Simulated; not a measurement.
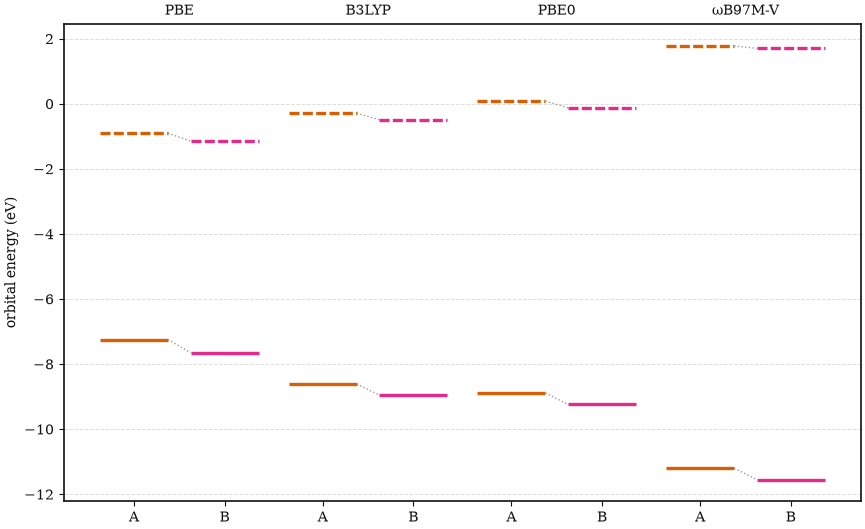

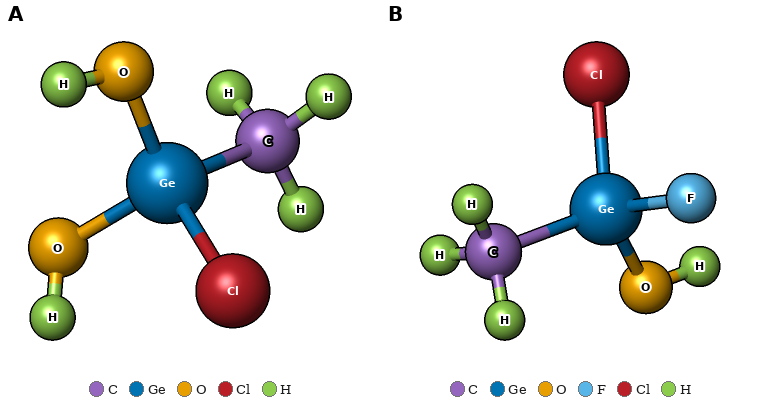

One change: A, CH₅ClGeO₂ (SMILES [CH3][Ge]([OH])([OH])[Cl]), becomes B, CH₄ClFGeO (SMILES [CH3][Ge@]([OH])([F])[Cl]). OH on Ge is replaced by F. HOMO (solid) and LUMO (dashed) computed in def2-TZVPP at PBE0-D4/def2-TZVP geometries, both minima by their frequencies, gas phase. Empty levels above zero depend strongly on the basis.

### What does the change do to HOMO and LUMO?

PBE: the HOMO falls by 0.41 eV, the LUMO falls by 0.25 eV, and the separation goes from 6.34 to 6.50 eV. B3LYP: the HOMO falls by 0.34 eV, the LUMO falls by 0.20 eV, and the separation goes from 8.32 to 8.46 eV. PBE0: the HOMO falls by 0.36 eV, the LUMO falls by 0.21 eV, and the separation goes from 8.97 to 9.12 eV. ωB97M-V: the HOMO falls by 0.35 eV, the LUMO falls by 0.08 eV, and the separation goes from 12.98 to 13.25 eV.

### Do the functionals agree on the effect?

They agree on the direction for both levels; the HOMO shift lies between −0.41 and −0.34 eV and the LUMO shift between −0.25 and −0.08 eV, while the separations themselves differ by up to 6.7 eV between functionals.
